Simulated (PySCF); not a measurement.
C4H9Cl

The calculation's input:

```
{"job": {"xc": "PBE0", "basis": "pcSseg-1", "solvent": "chloroform", "kind": "nmr", "pop": true}, "charge": 0, "multiplicity": 1}
C     -1.918074     0.248366    -0.149653
C     -0.563724     0.212508     0.547753
C      0.565469    -0.220721    -0.378538
C      1.892840    -0.362278     0.345372
Cl     0.760553     0.994397    -1.689083
H     -2.176916    -0.735947    -0.534248
H     -1.898758     0.948421    -0.980939
H     -2.691635     0.561329     0.547066
H     -0.600859    -0.495033     1.380110
H     -0.333028     1.199000     0.954758
H      0.302557    -1.152849    -0.886225
H      2.165144     0.575685     0.823941
H      1.814178    -1.134587     1.107972
H      2.681575    -0.638765    -0.349935
```

Run with:

```sh
OMP_NUM_THREADS=1 python ens_run.py task.json out
```

Geometry: GFN2-xTB.

Method: PBE0/pcSseg-1, SCF density, in a chloroform solvent model, non-relativistic (PySCF 2.14.0).

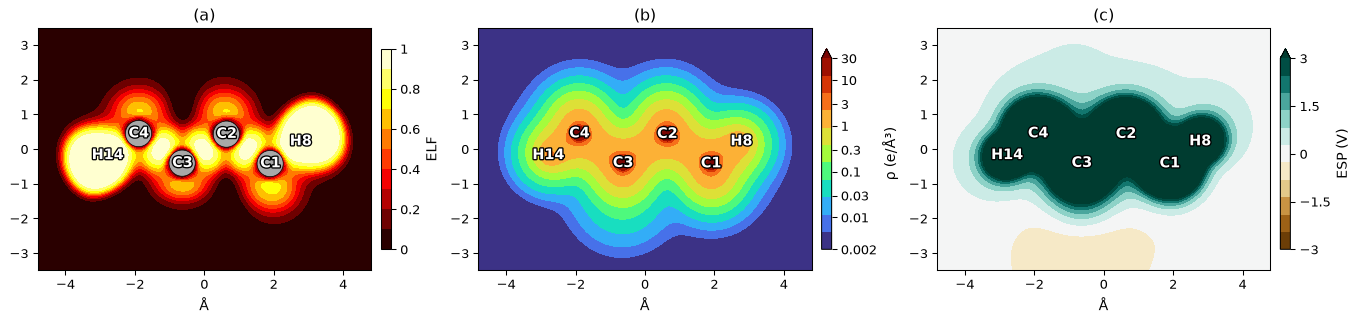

Figure 1. (a) ELF; (b) total electron density; (c) electrostatic potential on the plane of atoms C2, C3 and C4. Grey discs cover the atomic cores in the ELF map.

What do the fields say about this system?

Answer. Atoms in the plane: C and H.
C–C (1.52 Å): the density is about 1.7 e/Å³ at the midpoint; the ELF peaks at about 0.95 between the atoms, as expected for localised, covalent bonding.
C–H (1.09 Å): ρ at the midpoint is about 2 e/Å³; the ELF climbs to about 1 towards the hydrogen, as it does in any bond to H; an ordinary covalent bond to hydrogen.
In this plane, outside the dense part of the molecule, the potential is most negative (−0.5 V) near Cl5, which lies off the plane.

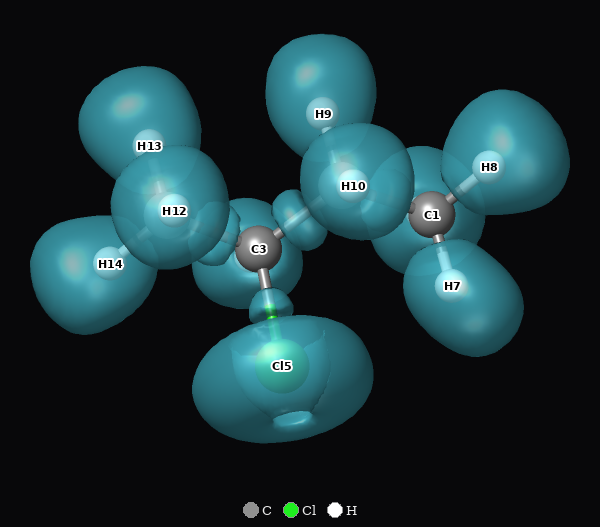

Figure 2. Isosurface of the ELF at 0.8 (cyan), seen at a tilt. Core shells and regions of very low density are left out.

Identify the bonds, lone pairs and shells in this picture.

Answer. The ELF exceeds this value in three regions between bonded C–C atoms (shared pairs), one region between bonded C–Cl atoms (shared pairs), nine regions around hydrogen nuclei and one ring or bowl of non-bonding electrons around Cl. Profiles from the grid: C–Cl (1.80 Å): the ELF peaks at about 0.90 between the atoms; a shared electron pair.

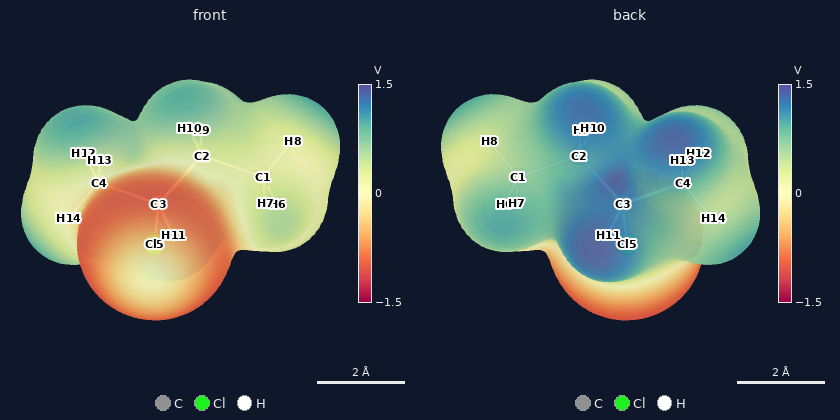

Figure 3. The molecular electrostatic potential painted on the density surface at 0.004 e/bohr³, seen from the front and from behind; red is negative and blue positive.

Where is the surface potential most negative and most positive?

Answer. The most negative region (about −1.0 V) lies over Cl5, the most positive (about +1.4 V) over C3, H9, H11 and H13.

What dipole moment does the calculation give?

Answer. Its dipole moment is 2.70 D.

Time and hardware: the PBE0/pcSseg-1 NMR shielding run behind this (14 atoms in its input) took 27 s of wall time on one thread of Arm Neoverse N1, with a peak memory of 0.76 GiB. The host was shared with other jobs.
